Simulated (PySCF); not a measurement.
```csv
atom,x (Å),y (Å),z (Å)
C,-0.9656,-0.9611,-0.1922
Si,0.2295,0.5002,-0.2578
O,-0.5466,1.7812,0.3545
S,1.9663,0.1612,0.9918
H,-1.9070,-0.6930,-0.6599
H,-0.5677,-1.8238,-0.7179
H,-1.1764,-1.2613,0.8309
H,0.7360,0.7856,-1.5968
H,-0.0886,2.4983,0.7854
H,2.3289,-0.9826,0.4394
```

Geometry: GFN2-xTB.

Method: PBE0/pcSseg-1, SCF density, gas phase, non-relativistic (PySCF).

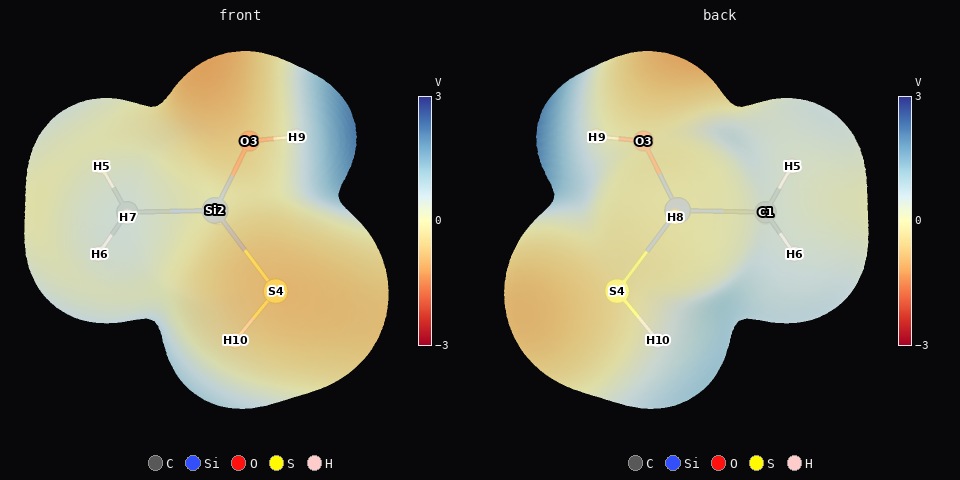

CH6OSSi. The electrostatic potential painted on the density surface at 0.001 e/bohr³, seen from the front and from behind; the colour scale runs from red (negative) to blue (positive).

**Which sites attract a positive test charge, and which a negative one?**

A positive charge is drawn to the negative regions and a negative charge to the positive ones. The most negative region (about −1.1 V) lies over O3, the most positive (about +2.1 V) over H9. O3 is a likely acceptor of a hydrogen bond.

**What dipole moment does the calculation give?**

Its dipole moment is 0.92 D.

Time and hardware: the PBE0/pcSseg-1 NMR shielding run behind this (10 atoms in its input) needed 21 s of wall time on one thread of Arm Neoverse N1, with a peak memory of 0.49 GiB. The host was shared with other jobs, which can slow a run.
